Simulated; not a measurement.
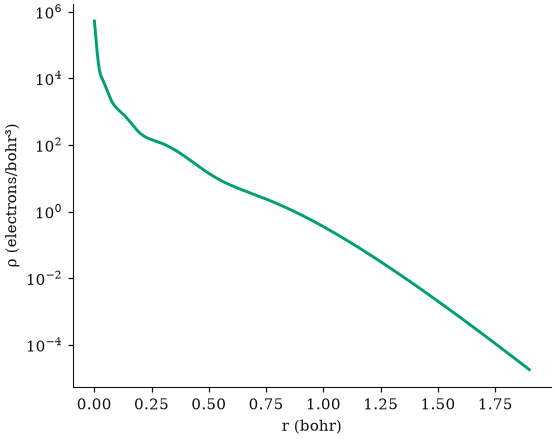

Np²⁶⁺ (Z = 93, 67 electrons); electrons: [Kr] 4d10 4f14 5s2 5p5. Level of theory: non-relativistic Kohn-Sham, LDA (Slater exchange, Perdew-Wang correlation), spin-unpolarised, spherical densities, point nucleus. Computed with the in-house radial solver.

The plot shows the electron density ρ(r) on a logarithmic scale.

What does the plot show?

The density falls from 520000 electrons/bohr³ at the inner end (r = 0.00054 bohr) to 0.001 at r = 1.56 bohr, a common measure of the size of an atom or ion. At the nucleus d ln ρ/dr is −190 per bohr, near the cusp value −2Z = −186. The steps in the slope mark the shells; the radial density has its minima at 0.021, 0.083 and 0.22 bohr.

Cost: the run behind this took 0.08 s on one thread (processor not recorded).
